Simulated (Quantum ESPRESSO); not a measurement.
# Band gap under strain: 1T-GeCl₂ monolayer

Runs of 1T-GeCl₂ monolayer, by PBE in Quantum ESPRESSO; each point is a run of its own.

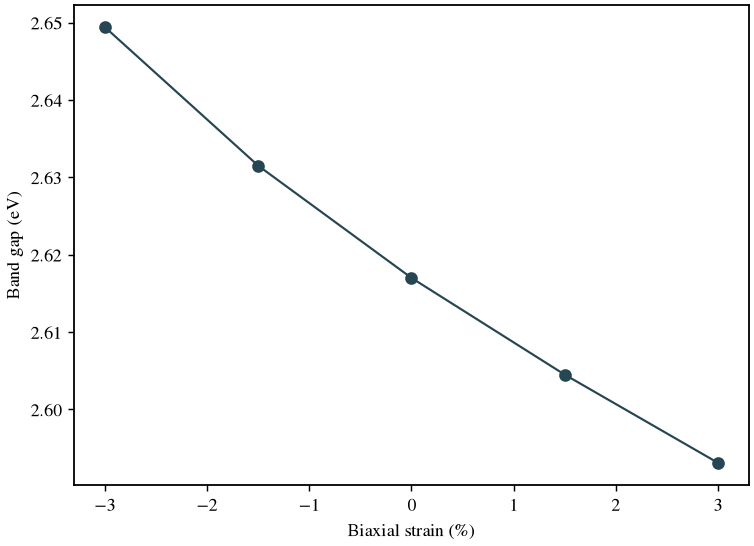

The gap is 2.62 eV in the starting cell, from which the strain counts, 2.65 eV at −3 % and 2.59 eV at +3 %. The gaps are taken between the mesh's k-points, so a finer mesh can make them a little smaller.

| Biaxial strain (%) | Band gap (eV) |
| --- | --- |
| −3 | 2.65 |
| −1.5 | 2.63 |
| 0 | 2.62 |
| 1.5 | 2.60 |
| 3 | 2.59 |

Values given without a source come from calculations.

Cost of the run (Quantum ESPRESSO, whole script of 5 runs, PBE, GeCl2, k-mesh 12×12×1, cutoff 40 Ry): 4.2 min of wall time on 2 MPI ranks of Arm Neoverse V2, shared host.

[This study's Quantum ESPRESSO runs used version 7.5.]
